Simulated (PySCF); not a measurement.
```xyz
9
charge 0, multiplicity 1
N     2.8183   -0.3257   -0.0969
C     1.6407   -0.2884   -0.1061
C     0.2906   -0.1831   -0.0873
C    -0.7841   -1.0803    0.0015
O    -1.9570   -0.4608    0.0441
N    -1.7114    0.9403   -0.0101
C    -0.4196    1.0101   -0.0466
Cl    0.1818    2.6189    0.1311
H    -0.8046   -2.2154   -0.0106
```

Geometry: a frame of a GFN2-xTB molecular-dynamics simulation, not a minimum.

Work out the structure from the coordinates.

The molecule is C4HClN2O. SMILES: `N#Cc1conc1Cl`. Independent rings (smallest set): 1 of 5 members, 1 of them aromatic. Among its groups: nitrile, C–Cl bond. Coordination: 1 C linear; 3 C trigonal planar; 1 O bent; 1 N bent.

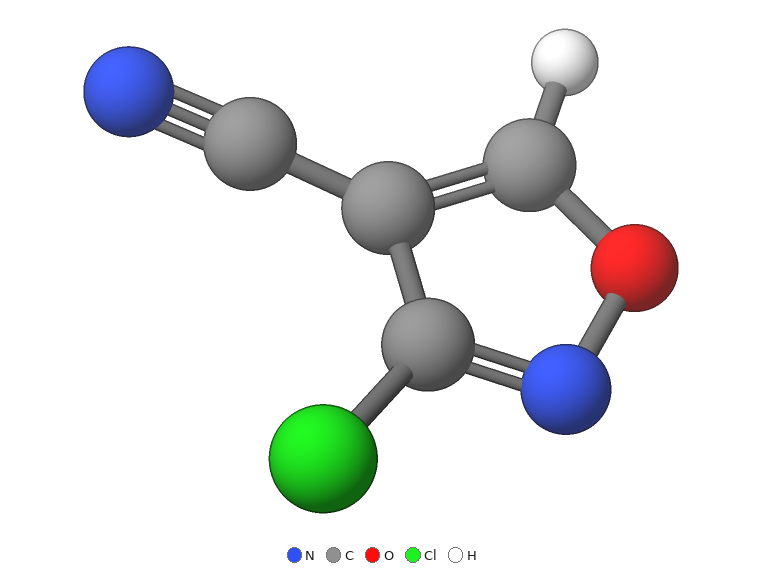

Time and hardware: the PBE0/pcSseg-1 NMR shielding run behind this (9 atoms in its input) needed 38 s of wall time on one thread (processor not recorded).
